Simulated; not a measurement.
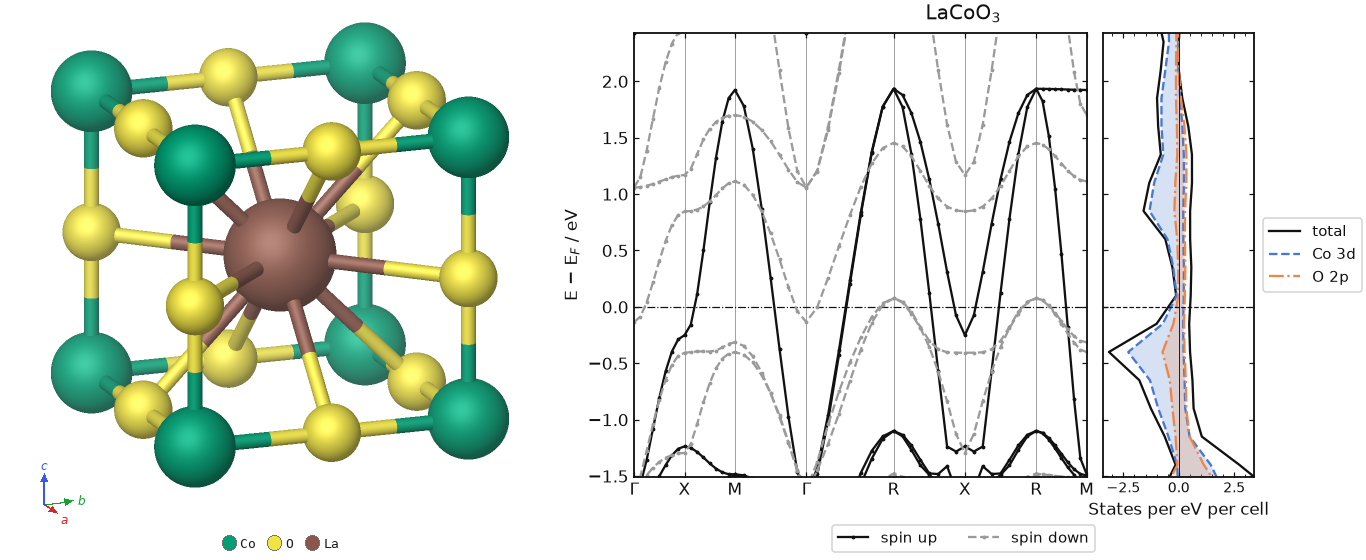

Band structure and density of states, beside the structure. Energies are counted from the Fermi level. The path runs straight from each named point to the next. The partial curves are projected on Löwdin-orthogonalised atomic shells. Spin-down states are drawn negative.

Calculation on LaCoO₃, space group Pm-3m (No. 221), 5 atoms in the cell; a = 3.92 Å, b = 3.92 Å, c = 3.92 Å, α = 90.00°, β = 90.00°, γ = 90.00°.

Computed with an electronic-structure code: DFT with r2SCAN, PAW plane waves, spin-polarised, 6×6×6 k mesh, Fermi-Dirac smearing of 0.1 eV.

Question: Metal, semiconductor or insulator?

Answer: A metal: bands cross the Fermi level along this path.

Question: On which lines of the path do bands cross the Fermi level?

Answer: Bands cross the Fermi level on every line of the path.

Question: Which levels at M lie nearest to the Fermi level?

Answer: At M the nearest levels lie 0.31 eV below and 1.11 eV above the Fermi level.

The structure was built from a prototype or by substitution, so it need not be a known phase. The cell is at −11 GPa in this functional.

Time and hardware: the run behind this (5 atoms in its input) needed 4.8 min of wall time on one thread (processor not recorded). The program was a development build.
